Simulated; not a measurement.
# V2MoS6: what a guessed cell relaxes into, part 2 of 4

The task: take a trial cell of V2MoS6 to zero force and stress.

DFT PBE, scalar-relativistic, plane waves, PAW.

### 3 Coarse relaxation

File input.yaml:

```yaml
crystal:
  lattice:
    - [3.3441537, 0.0, 0.0]
    - [-1.67207685, 2.89612206, 0.0]
    - [0.0, 0.0, 19.34672621]
  atoms:
    - { symbol: V, position: [0.33333333, 0.66666667, 0.33333333], spin: -2.0 }
    - { symbol: V, position: [0.66666667, 0.33333333, 0.66666667], spin: 2.0 }
    - { symbol: Mo, position: [0.0, 0.0, 0.0], spin: -1.0 }
    - { symbol: S, position: [0.0, 0.0, 0.75] }
    - { symbol: S, position: [0.33333333, 0.66666667, 0.08333333] }
    - { symbol: S, position: [0.66666667, 0.33333333, 0.41666667] }
    - { symbol: S, position: [0.0, 0.0, 0.25] }
    - { symbol: S, position: [0.33333333, 0.66666667, 0.58333333] }
    - { symbol: S, position: [0.66666667, 0.33333333, 0.91666667] }
basis:
  ecutwfc: 420
kpoints:
  mp_grid: { grid: [6, 6, 1] }
hamiltonian:
  xc: pbe
scf:
  occupations: { method: gaussian, width: 0.1 }
  lower_state_search: "off"
output:
  forces: true
  stress: true
  eigenvalues: true
  populations: true
magnetization:
  spin_polarized: true
relax:
  adjacent_minimum: "off"
  f_tol: 0.04
  max_steps: 70
  cell: { stress_tol: 0.4 }
```

On the command line:

```sh
dft run input.yaml --threads 1 --pin off --max-ram 2560MiB --backend cpu --events-out ev --progress --plain --runs-dir out
```

The program printed:

```text
Warning: RAYON_NUM_THREADS=1 ignored (pool sized by the plan → 1); use --threads N
Engine: dft, x86_64-unknown-linux-gnu
Pseudopotentials: kind: paw
Pseudopotential: V, paw, valence charge 13, recommended cutoff 420 eV (normal), V.paw
Pseudopotential: Mo, paw, valence charge 14, recommended cutoff 420 eV (normal), Mo.paw
Pseudopotential: S, paw, valence charge 6, recommended cutoff 420 eV (normal), S.paw
Functional definition: PBE
  parameter kappa = 0.804
  parameter beta = 0.06672455060314922
  exchange = pbe_x(kappa = kappa, mu = beta*pi^2/3)
  correlation = pbe_c(beta = beta)
Crystal: 9 atoms, lattice volume = 187.375 Å³
Basis set: ecut = 420 eV, 3737 PW (Γ), exchange–correlation on 48×48×270 points (8 copies of the dense FFT grid, shifted against one another)
Bands: 50, of which v1, the nominal top of the filled ones, is band 38 counted from 1 (37 counted from 0)
Symmetry: 6 space group operations
Space group: P3m1 (ITA 156), of the structure as read, at distance tolerance 5.7e-5 Å
Magnetic group: BNS 156.49 (UNI 1279), of the structure as read, at distance tolerance 5.7e-5 Å
k-points: 7 of 36 (time reversal used)
Non-local potential: V, projectors of the file, l = 0: 3, l = 1: 2, l = 2: 3, l = 3: 1
Non-local potential: Mo, projectors of the file, l = 0: 3, l = 1: 2, l = 2: 2, l = 3: 1
Non-local potential: S, projectors of the file, l = 0: 2, l = 1: 2, l = 2: 2
PAW form: soft (Blöchl's): semilocal exchange-correlation on the pseudo side does not see the compensation charge
PAW one-centre angular grid: V, 590 points (default); XC on 64 Gauss nodes
PAW one-centre angular grid: Mo, 590 points (default); XC on 64 Gauss nodes
PAW one-centre angular grid: S, 110 points (default); XC on 64 Gauss nodes
Starting moments: Σ|m| = 5 μB on 3 of 9 sites
Initial wavefunctions: pseudopotential atomic-orbital guess
Functional: x = pbe(κ = 0.804, μ = 0.2195149727645171), c = pbe(β = 0.06672455060314922)
SCF iter   1: F=—  HF=-16209.583789 eV  |F-HF|=—  |Δ(HF+E_count)|=         —  Δρ=8.55e-2 (↑6.92e-2 ↓8.55e-2)  dr2=2.97e2  dr2_m=6.88e-1  M=-0.058 μB ∫|m|=4.950 μB  β_m=0.30  ethr=3.10e-3  ⟨swp⟩=6.7  Hψ=2708  notcnv=0
preconditioner: auto → Kerker (q_TF=auto, 2.347 Å⁻¹)  [metal: Δε(μ)=0.024 eV  Ē_g=6.834 eV  σ=0.100 eV  W_gap=0.14  n_scr=44 (ndim 8)  ℏωp=19.6 eV  f_vac=0.013  D(μ)=9.71/eV (n_scr^D=96)]
spin=Collinear: Kerker preconditioning applied to the charge; magnetization (m = ρ↑ − ρ↓) channel mixes plain (no charge-response kernel on spin).
SCF iter   2: F=—  HF=-16202.030240 eV  |F-HF|=—  |Δ(HF+E_count)|=    7.55e0  Δρ=6.24e-2 (↑6.01e-2 ↓6.24e-2)  dr2=2.03e1  dr2_m=2.44e0  M=-0.164 μB ∫|m|=2.839 μB  β_m=0.30  ethr=3.10e-3  ⟨swp⟩=3.0  Hψ=1583  notcnv=0  defer=56
SCF iter   3: F=—  HF=-16199.600791 eV  |F-HF|=—  |Δ(HF+E_count)|=    2.43e0  Δρ=2.45e-2 (↑1.93e-2 ↓2.45e-2)  dr2=3.77e1  dr2_m=2.61e-1  M=-0.196 μB ∫|m|=3.846 μB  β_m=0.30  ethr=3.10e-3  ⟨swp⟩=3.3  Hψ=1519  notcnv=0  defer=38
SCF iter   4: F=—  HF=-16199.396246 eV  |F-HF|=—  |Δ(HF+E_count)|=   2.05e-1  Δρ=2.53e-2 (↑2.53e-2 ↓2.10e-2)  dr2=8.09e0  dr2_m=3.42e-1  M=-0.241 μB ∫|m|=3.616 μB  β_m=0.30  ethr=3.10e-3  ⟨swp⟩=3.2  Hψ=1479  notcnv=0  defer=41
SCF iter   5: F=—  HF=-16199.745483 eV  |F-HF|=—  |Δ(HF+E_count)|=   3.49e-1  Δρ=2.59e-2 (↑1.97e-2 ↓2.59e-2)  dr2=3.32e1  dr2_m=1.45e-1  M=-0.154 μB ∫|m|=3.439 μB  β_m=0.30  ethr=3.10e-3  ⟨swp⟩=3.6  Hψ=1638  notcnv=0  defer=35
Mixer restart at iter 5: flushing history
spin-set hold released at iteration 5 (site moments contracting): the magnetisation degrees of freedom join the quasi-Newton model from the next iteration; the mixer history was flushed
SCF iter   6: F=—  HF=-16199.083566 eV  |F-HF|=—  |Δ(HF+E_count)|=   6.62e-1  Δρ=1.86e-2 (↑1.86e-2 ↓1.65e-2)  dr2=1.41e0  dr2_m=2.62e-1  M=0.006 μB ∫|m|=3.111 μB  β_m=0.32  ethr=3.10e-3  ⟨swp⟩=2.5  Hψ=1156  notcnv=0  defer=43
SCF iter   7: F=—  HF=-16198.994418 eV  |F-HF|=—  |Δ(HF+E_count)|=   8.91e-2  Δρ=9.71e-3 (↑8.74e-3 ↓9.71e-3)  dr2=1.52e0  dr2_m=7.08e-2  M=-0.039 μB ∫|m|=3.231 μB  β_m=0.33  ethr=1.86e-3  ⟨swp⟩=2.2  Hψ=936  notcnv=0  defer=46
SCF iter   8: F=—  HF=-16198.942540 eV  |F-HF|=—  |Δ(HF+E_count)|=   5.19e-2  Δρ=9.04e-3 (↑9.04e-3 ↓7.08e-3)  dr2=3.93e-1  dr2_m=6.89e-2  M=0.026 μB ∫|m|=3.018 μB  β_m=0.22  ethr=1.86e-3  ⟨swp⟩=2.1  Hψ=845  notcnv=0  defer=48
SCF iter   9: F=—  HF=-16198.909839 eV  |F-HF|=—  |Δ(HF+E_count)|=   3.27e-2  Δρ=5.48e-3 (↑3.22e-3 ↓5.48e-3)  dr2=2.17e-1  dr2_m=1.80e-2  M=-0.033 μB ∫|m|=2.927 μB  β_m=0.30  ethr=5.17e-4  ⟨swp⟩=2.0  Hψ=841  notcnv=0  defer=50
SCF iter  10: F=—  HF=-16198.885505 eV  |F-HF|=—  |Δ(HF+E_count)|=   2.43e-2  Δρ=1.79e-3 (↑1.76e-3 ↓1.79e-3)  dr2=7.28e-2  dr2_m=9.84e-4  M=0.019 μB ∫|m|=2.804 μB  β_m=0.51  ethr=2.86e-4  ⟨swp⟩=2.0  Hψ=997  notcnv=0  defer=50
SCF iter  11: F=—  HF=-16198.883060 eV  |F-HF|=—  |Δ(HF+E_count)|=   2.44e-3  Δρ=1.26e-3 (↑1.18e-3 ↓1.26e-3)  dr2=3.20e-2  dr2_m=6.41e-4  M=0.008 μB ∫|m|=2.742 μB  β_m=0.63  ethr=9.58e-5  ⟨swp⟩=1.0  Hψ=684  notcnv=0  defer=50
SCF iter  12: F=—  HF=-16198.884491 eV  |F-HF|=—  |Δ(HF+E_count)|=   1.43e-3  Δρ=5.70e-4 (↑5.70e-4 ↓5.39e-4)  dr2=4.41e-3  dr2_m=1.91e-4  M=-0.002 μB ∫|m|=2.692 μB  β_m=0.79  ethr=4.22e-5  ⟨swp⟩=2.1  Hψ=842  notcnv=0  defer=49
SCF iter  13: F=—  HF=-16198.885578 eV  |F-HF|=—  |Δ(HF+E_count)|=   1.09e-3  Δρ=2.12e-4 (↑2.12e-4 ↓1.06e-4)  dr2=3.46e-4  dr2_m=2.80e-5  M=-0.003 μB ∫|m|=2.686 μB  β_m=0.89  ethr=5.81e-6  ⟨swp⟩=2.1  Hψ=915  notcnv=0  defer=47
SCF iter  14: F=—  HF=-16198.885698 eV  |F-HF|=—  |Δ(HF+E_count)|=   1.20e-4  Δρ=1.50e-4 (↑1.50e-4 ↓6.33e-5)  dr2=2.28e-4  dr2_m=8.21e-6  M=-0.003 μB ∫|m|=2.693 μB  β_m=0.94  ethr=4.55e-7  ⟨swp⟩=2.1  Hψ=874  notcnv=0  defer=47
SCF iter  15: F=—  HF=-16198.885719 eV  |F-HF|=—  |Δ(HF+E_count)|=   2.05e-5  Δρ=9.38e-5 (↑9.38e-5 ↓5.19e-5)  dr2=7.88e-5  dr2_m=1.94e-6  M=-0.001 μB ∫|m|=2.702 μB  β_m=0.89  ethr=2.99e-7  ⟨swp⟩=2.0  Hψ=824  notcnv=0  defer=47
SCF iter  16: F=—  HF=-16198.885663 eV  |F-HF|=—  |Δ(HF+E_count)|=   5.54e-5  Δρ=3.63e-5 (↑3.59e-5 ↓3.63e-5)  dr2=1.60e-5  dr2_m=5.83e-7  M=-0.001 μB ∫|m|=2.702 μB  β_m=0.90  ethr=1.04e-7  ⟨swp⟩=1.6  Hψ=724  notcnv=0  defer=47
SCF iter  17: F=—  HF=-16198.885665 eV  |F-HF|=—  |Δ(HF+E_count)|=   1.30e-6  Δρ=2.29e-5 (↑2.29e-5 ↓9.31e-6)  dr2=2.75e-6  dr2_m=2.18e-7  M=-0.000 μB ∫|m|=2.705 μB  β_m=0.95  ethr=2.10e-8  ⟨swp⟩=2.0  Hψ=834  notcnv=0  defer=47
SCF iter  18: F=—  HF=-16198.885665 eV  |F-HF|=—  |Δ(HF+E_count)|=   3.13e-7  Δρ=9.74e-6 (↑8.14e-6 ↓9.74e-6)  dr2=7.92e-7  dr2_m=2.24e-8  M=-0.000 μB ∫|m|=2.705 μB  β_m=0.89  ethr=3.62e-9  ⟨swp⟩=2.0  Hψ=844  notcnv=0  defer=47
SCF iter  19: F=—  HF=-16198.885665 eV  |F-HF|=—  |Δ(HF+E_count)|=   1.43e-7  Δρ=1.53e-5 (↑1.53e-5 ↓1.51e-5)  dr2=5.94e-6  dr2_m=1.14e-8  M=0.000 μB ∫|m|=2.706 μB  β_m=0.57  ethr=1.04e-9  ⟨swp⟩=2.0  Hψ=890  notcnv=0  defer=47  recentre
SCF iter  20: F=—  HF=-16198.885665 eV  |F-HF|=—  |Δ(HF+E_count)|=   1.67e-7  Δρ=3.22e-6 (↑2.27e-6 ↓3.22e-6)  dr2=3.99e-7  dr2_m=3.04e-9  M=0.000 μB ∫|m|=2.705 μB  β_m=0.54  ethr=1.04e-9  ⟨swp⟩=1.9  Hψ=775  notcnv=0  defer=47
SCF iter  21: F=—  HF=-16198.885665 eV  |F-HF|=—  |Δ(HF+E_count)|=   2.82e-9  Δρ=3.12e-6 (↑2.36e-6 ↓3.12e-6)  dr2=3.34e-7  dr2_m=5.54e-10  M=0.000 μB ∫|m|=2.705 μB  β_m=0.35  ethr=5.25e-10  ⟨swp⟩=1.0  Hψ=648  notcnv=0  defer=47
iter 22 did not close the SCF: its close was put off until two iterations running show no level that it waits for move by more than its bar (scf_convergence_deferred on its scf_iter line)
SCF iter  22: F=-16198.885665 eV  HF=-16198.885665 eV  |F-HF|=4.95e-8  |Δ(HF+E_count)|=   8.50e-9  Δρ=1.23e-6 (↑1.03e-6 ↓1.23e-6)  dr2=5.33e-8  dr2_m=2.21e-10  M=0.000 μB ∫|m|=2.706 μB  β_m=0.36  ethr=1.32e-10  ⟨swp⟩=9.0  Hψ=2567  notcnv=0
iter 23 did not close the SCF: its close was put off until two iterations running show no level that it waits for move by more than its bar (scf_convergence_deferred on its scf_iter line)
SCF iter  23: F=-16198.885665 eV  HF=-16198.885665 eV  |F-HF|=3.20e-10  |Δ(HF+E_count)|=   1.99e-9  Δρ=5.93e-7 (↑5.93e-7 ↓3.96e-7)  dr2=3.75e-9  dr2_m=2.54e-10  M=0.000 μB ∫|m|=2.706 μB  β_m=0.62  ethr=7.02e-11  ⟨swp⟩=1.5  Hψ=1469  notcnv=0
SCF iter  24: F=-16198.885665 eV  HF=-16198.885665 eV  |F-HF|=8.15e-10  |Δ(HF+E_count)|=   2.07e-9  Δρ=2.50e-7 (↑2.50e-7 ↓2.04e-7)  dr2=1.60e-9  dr2_m=2.00e-11  M=0.000 μB ∫|m|=2.706 μB  ethr=4.93e-12  ⟨swp⟩=1.0  Hψ=1665  notcnv=0
SCF 1 converged in 24 iterations: F = -16198.885665 eV  dr2 = 1.60e-9
relax step   1: F+E_penalty+E_count = -16198.88566494 eV  Δ(F+E_penalty+E_count) = +0.000e0 eV  max|allowed force component| = 2.164e0 eV/Å  Δτ_max = 0.0000 Å  P = -12.415 GPa  Ω = 187.375 Å³  (24 SCF iters, dr2 threshold 1.00e-7 eV, accepted)
[... from here on, the SCF cycles and remarks between the steps are left out ...]
relax step   2: F+E_penalty+E_count = -16200.20560002 eV  Δ(F+E_penalty+E_count) = -1.320e0 eV  max|allowed force component| = 8.516e-1 eV/Å  Δτ_max = 0.1946 Å  P = +2.398 GPa  Ω = 173.637 Å³  energy of the carried Pulay correction = +1.404e-3 eV  (19 SCF iters, dr2 threshold 9.00e-7 eV, accepted)
relax step   3: F+E_penalty+E_count = -16200.30329147 eV  Δ(F+E_penalty+E_count) = -9.769e-2 eV  max|allowed force component| = 1.500e-1 eV/Å  Δτ_max = 0.0794 Å  P = -0.063 GPa  Ω = 169.367 Å³  energy of the carried Pulay correction = +1.862e-3 eV  (15 SCF iters, dr2 threshold 9.00e-7 eV, accepted)
relax step   4: F+E_penalty+E_count = -16200.31494023 eV  Δ(F+E_penalty+E_count) = -1.165e-2 eV  max|allowed force component| = 1.912e-2 eV/Å  Δτ_max = 0.0564 Å  P = -0.002 GPa  Ω = 172.997 Å³  energy of the carried Pulay correction = +1.472e-3 eV  (16 SCF iters, dr2 threshold 9.00e-7 eV, accepted)
relax step   5: F+E_penalty+E_count = -16200.31831106 eV  Δ(F+E_penalty+E_count) = -3.371e-3 eV  max|allowed force component| = 3.837e-2 eV/Å  Δτ_max = 0.0253 Å  P = +0.194 GPa  Ω = 175.506 Å³  energy of the carried Pulay correction = +1.206e-3 eV  (20 SCF iters, accepted)
relax step   6: F+E_penalty+E_count = -16200.32031848 eV  Δ(F+E_penalty+E_count) = -2.007e-3 eV  max|allowed force component| = 3.272e-2 eV/Å  Δτ_max = 0.0251 Å  P = +0.114 GPa  Ω = 178.394 Å³  energy of the carried Pulay correction = +9.056e-4 eV  (16 SCF iters, dr2 threshold 5.18e-7 eV, accepted)
relax step   7: F+E_penalty+E_count = -16200.32006393 eV  Δ(F+E_penalty+E_count) = +2.546e-4 eV  max|allowed force component| = 6.488e-2 eV/Å  Δτ_max = 0.0190 Å  P = +0.115 GPa  Ω = 178.394 Å³  energy of the carried Pulay correction = +9.056e-4 eV  (16 SCF iters, rejected (line search))
relax step   8: F+E_penalty+E_count = -16200.32031859 eV  Δ(F+E_penalty+E_count) = -1.031e-7 eV  max|allowed force component| = 3.272e-2 eV/Å  Δτ_max = 0.0000 Å  P = +0.114 GPa  Ω = 178.394 Å³  energy of the carried Pulay correction = +9.056e-4 eV  (4 SCF iters, accepted)
relax step   9: F+E_penalty+E_count = -16200.31968791 eV  Δ(F+E_penalty+E_count) = +6.307e-4 eV  max|allowed force component| = 3.288e-2 eV/Å  Δτ_max = 0.0000 Å  P = +0.125 GPa  Ω = 178.394 Å³  stress off target by 3.03e-1 GPa  SCF on the basis re-selected at this cell (its energy is not comparable with the rows above)  (7 SCF iters)
basis re-selected at this cell: Δ(F+E_penalty+E_count) = +6.307e-4 eV, ΔP = +0.011 GPa vs the last step (what re-selecting the basis moved, of the pressure what is left beyond the Pulay correction that the steps carried, after the strain that the cell walked since its last selection, with what the two solves' SCF thresholds leave and, on support functions, any second-order correction that the steps lacked; it is no measure of the basis error at this ecutwfc). The dense FFT grid was sized anew with the basis: this SCF ran on 24×24×144 points, the steps before it on 24×24×135, so part of this shift can come from that change (see relax.cell in the input reference). This SCF's stress stands 3.03e-1 GPa from its target on what of the cell is left free (relax.cell.stress_tol is 4.00e-1 GPa) and its largest allowed force component is 3.29e-2 eV/Å (relax.f_tol is 4.00e-2 eV/Å): within both
SCF converged after 7 iterations
Magnetization: -0.0000 μB (38.0000 up, 38.0000 down)
Absolute magnetization: 1.5480 μB (∫|ρ↑−ρ↓|, with the PAW one-centre terms)
Spin contamination: 0.5595 ħ² per cell (⟨S²⟩ above its minimum at these occupations)
Per-site moments (μB) at R_I (Å): [(-0.5514974103613096, 0.9714359525581551), (0.5514927054867611, 0.9714355388291918), (-2.802391250040214e-8, 1.001041437723264), (-0.02526701100960288, 0.9716423814131075), (-0.00027888643306480895, 1.001041437723264), (0.02456349565534631, 0.9714359525581551), (0.025266797246274186, 0.9716428988116825), (-0.024563767375398202, 0.9714355388291918), (0.00027895041759470776, 1.0010415930118826)]
Free energy (F): -16200.319688 eV
Harris-Foulkes:  -16200.319688 eV  (|F-HF|=4.78e-10)
Internal energy: -16200.297890 eV  (E = F + TS)
E sigma→0 (E₀):  -16200.308789 eV
Entropy (-TS):   -0.021798 eV (-2.422 meV/atom)
Fermi energy:    7.939575 eV
--- Per-component energies (eV) ---
  E_band       = -741.526738
  E_kinetic    = 1752.467017
  E_local      = -7520.182186  (includes V_loc(G=0)·N_el)
  E_nonlocal   = 219.490206
  E_hartree    = 3228.152310
  E_xc         = -1026.932339
  E_vxc        = -1084.237848  (∫ρ·V_xc dr)
  E_paw        = -9026.186228  (= ΣΔE_a)
  E_vpaw       = -565.368490  (= ΣTr[D̂ρ^β])
  E_aug_tail   = 0.000573  (compensation charges beyond the density's cutoff)
  E_ewald      = -3827.107243
  E_smearing   = -0.021798  (= −TS)
  E_closure    = 0.000000  (closes the sum)
  Σ components = -16200.319688   (vs F -16200.319688, Δ=0.00e0)
--- Forces (eV/Å), atoms counted from 1 ---
  atom   1  V      0.00000000     0.00000000    -0.00056299
  atom   2  V      0.00000000    -0.00000000     0.00055065
  atom   3  Mo     0.00000000     0.00000000    -0.00000716
  atom   4  S      0.00000000    -0.00000000     0.02417683
  atom   5  S      0.00000000    -0.00000000     0.03288369
  atom   6  S      0.00000000    -0.00000000     0.02371632
  atom   7  S     -0.00000000     0.00000000    -0.02414371
  atom   8  S     -0.00000000     0.00000000    -0.02374709
  atom   9  S     -0.00000000     0.00000000    -0.03287632
  max |Σ_I F_I| component: 9.78e-6 eV/Å
--- Stress (GPa, compression-positive) ---
        0.036699      -0.000000      -0.000000
        0.000000       0.036699       0.000000
       -0.000000       0.000000       0.302755
  P = ⅓ Tr σ = 0.1254 GPa (1.254 kbar)
--- Band table (eV; the first three rows and the last of 14) ---
  k-point 0 ↑: bands = ["-57.1421", "-56.5248", "-53.7405", "-30.9535", "-30.9535", "-30.9175", "-30.3678", "-30.3678", "-30.2575", "-27.7708", "-27.7162", "-27.7162", "-6.7104", "-6.4901", "-6.4645", "-5.5593", "-5.2994", "-5.2395", "1.7172", "2.3966", "2.6110", "4.2184", "4.2184", "5.0445", "5.0445", "5.0721", "5.2122", "5.2122", "5.5397", "6.2417", "7.1606", "7.1606", "7.2428", "7.4940", "7.4940", "7.8674", "7.8674", "7.9095", "8.1236", "8.1236", "8.2820", "8.2820", "8.3341", "8.3341", "8.5039", "11.1982", "11.1982", "11.2934", "11.2934", "11.3296"]
[... 3 lines left out ...]
--- Relaxed structure (8 steps of the walk, 7 accepted, 1 SCFs on fresh bases) ---
  F+E_penalty+E_count = -16200.31968791 eV   max|allowed force component| = 3.288e-2 eV/Å   (the final SCF, on the basis selected at the relaxed cell)
  cell:  # Å, volume = 178.3943 Å³
    - [3.1922303813025588, -1.875880948654618e-32, -2.8957194328774773e-18]
    - [-1.5961151906512794, 2.764552604940501, 1.3858513189840954e-18]
    - [-1.6752427088800375e-17, -4.1422960212384385e-19, 20.214445678057736]
  atoms:
    - { symbol: V, position: [0.3333333333333333, 0.6666666666666666, 0.33398628685095083] }
    - { symbol: V, position: [0.6666666666666665, 0.3333333333333333, 0.6660140368679434] }
    - { symbol: Mo, position: [-3.0137881720979546e-22, -7.602701503284966e-23, -3.0753060805637823e-7] }
    - { symbol: S, position: [-1.1194079559153915e-17, -2.8238629192569028e-18, 0.7385774251802508] }
    - { symbol: S, position: [0.3333333333333333, 0.6666666666666666, 0.07809929281914281] }
    - { symbol: S, position: [0.6666666666666665, 0.3333333333333333, 0.406509913862161] }
    - { symbol: S, position: [1.119429915366803e-17, 2.8239183150402192e-18, 0.26142279889666026] }
    - { symbol: S, position: [0.3333333333333333, 0.6666666666666666, 0.5934904895605555] }
    - { symbol: S, position: [0.6666666666666665, 0.3333333333333333, 0.9219000634929438] }
--- Löwdin populations: 9 sites ---
  site symbol       q [e]    m [muB]
     0      V     12.3375    -0.6819
     1      V     12.3375     0.6818
     2     Mo     13.6266    -0.0000
     3      S      6.2353    -0.0407
     4      S      6.0825    -0.0003
     5      S      6.2288     0.0395
     6      S      6.2353     0.0407
     7      S      6.2288    -0.0395
     8      S      6.0825     0.0003
  spilling = 0.007963 (of n_electrons = 76.000000)
```

Run time: 85 s. Hardware: 1 thread of Intel Xeon Platinum 8488C (Sapphire Rapids), shared host; peak memory 0.55 GiB.

Relaxation path:

| step | energy from step 1 (eV/cell) | largest force component (eV/Å) | pressure (GPa) | volume (Å³) |
| --- | --- | --- | --- | --- |
| 1 | 0.0000 | 2.1644 | -12.42 | 187.37 |
| 2 | -1.3199 | 0.8516 | 2.40 | 173.64 |
| 3 | -1.4176 | 0.1500 | -0.06 | 169.37 |
| 4 | -1.4293 | 0.0191 | 0.00 | 173.00 |
| 5 | -1.4326 | 0.0384 | 0.19 | 175.51 |
| 6 | -1.4347 | 0.0327 | 0.11 | 178.39 |
| 7 | -1.4344 | 0.0649 | 0.11 | 178.39 |
| 8 | -1.4347 | 0.0327 | 0.11 | 178.39 |
| 9 | -1.4340 | 0.0329 | 0.13 | 178.39 |

Step 1 is the start. Step 9 repeats the geometry before it on a plane-wave basis chosen anew for that cell, so its energy need not be comparable with the rows above. Step 7 was tried and not accepted.

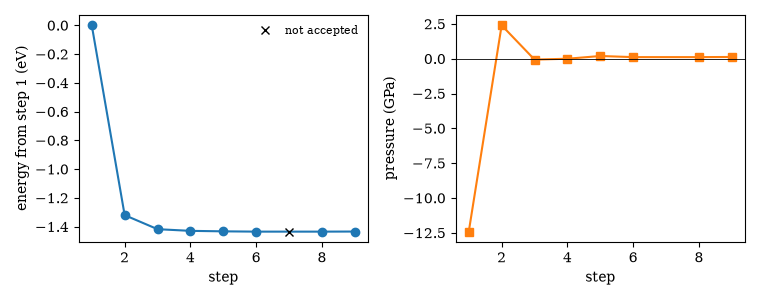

Energy and pressure along the relaxation.

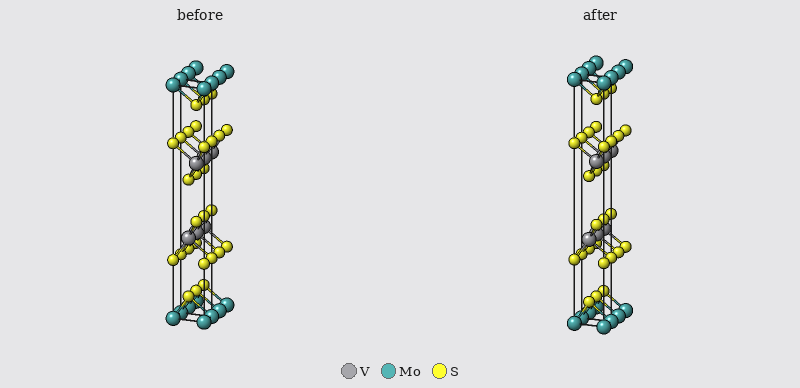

The structure before (left) and after (right) the relaxation, drawn at the same scale.

|  | before | after | change |
| --- | --- | --- | --- |
| a (Å) | 3.344 | 3.192 | -4.5 % |
| b (Å) | 3.344 | 3.192 | -4.5 % |
| c (Å) | 19.347 | 20.214 | +4.5 % |
| volume (Å³/atom) | 20.82 | 19.82 | -4.8 % |
| shortest distance (Å) | 2.515 | 2.355 | -6.4 % |
| space group (0.01 Å) | P-3m1 | P-3m1 | same |

Site by site:

```csv
atom,moment in the atom's sphere (μB),Löwdin electrons
V1,-0.55,12.34
V2,0.55,12.34
Mo3,0.00,13.63
S4,-0.03,6.24
S5,0.00,6.08
S6,0.02,6.23
S7,0.03,6.24
S8,-0.02,6.23
S9,0.00,6.08
```

The Löwdin counts miss 0.61 of the 76 electrons, which the atomic orbitals do not span, so they are no charges.

[end of part 2 of 4]
